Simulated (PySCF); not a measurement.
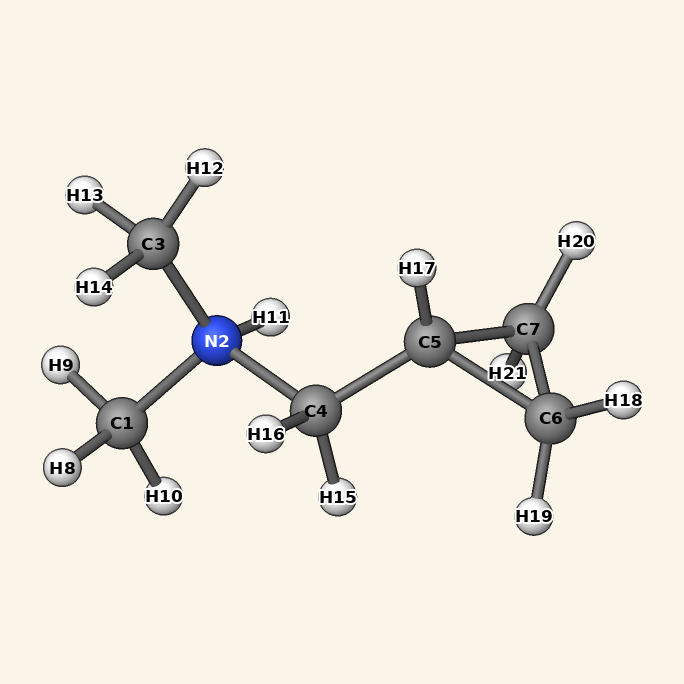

The questions are on isotropic NMR shieldings of the C atoms. The species has charge +1 and is a spin singlet. Geometry: a frame of a GFN2-xTB molecular-dynamics simulation, not a minimum. Method: GIAO PBE0/pcSseg-1 NMR shielding, non-relativistic, gas phase (PySCF 2.14.0).

Give the isotropic NMR shieldings of the C atoms atom by atom.

| atom | σ (ppm) |
| --- | --- |
| C1 | 139.5 |
| C3 | 141.1 |
| C4 | 109.7 |
| C5 | 181.1 |
| C6 | 173.1 |
| C7 | 179.1 |

Timing: the PBE0/pcSseg-1 NMR shielding run behind this (21 atoms in its input) took 80 s on one thread (processor not recorded).
